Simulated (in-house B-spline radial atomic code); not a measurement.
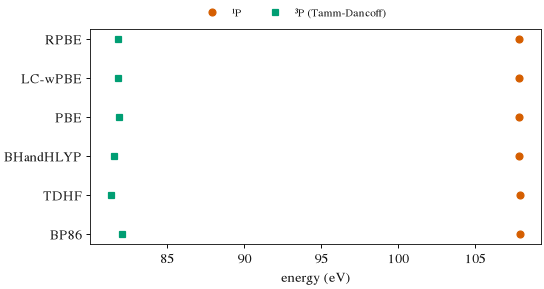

System: Cs¹⁹⁺ in [Ar] 3d10 4s2 4p6. All runs are linear response, non-relativistic, without spin-orbit coupling, computed with an in-house B-spline radial code. The plot shows the lowest ¹P (full response) and ³P (Tamm-Dancoff) excitations, 4p→4d, by BHandHLYP, BP86, LC-wPBE, PBE, RPBE and TDHF.

Q: How do the methods compare?

A: The ¹P energy runs from 107.8 eV (RPBE) to 107.9 eV (BP86), the ³P energy from 81.3 eV (TDHF) to 82.0 eV (BP86). The gap between the two (full singlet less Tamm-Dancoff triplet) is smallest for BP86 (25.9 eV) and largest for TDHF (26.6 eV). Relativity, absent here, matters at this nuclear charge. Spin-orbit splitting, absent here, is large and would split and mix these terms.

Cost: 6 timed runs behind this took 1.6 to 2.3 s of wall time each (median 1.8 s), on one thread of Arm Neoverse N1. The hosts were shared with other jobs.
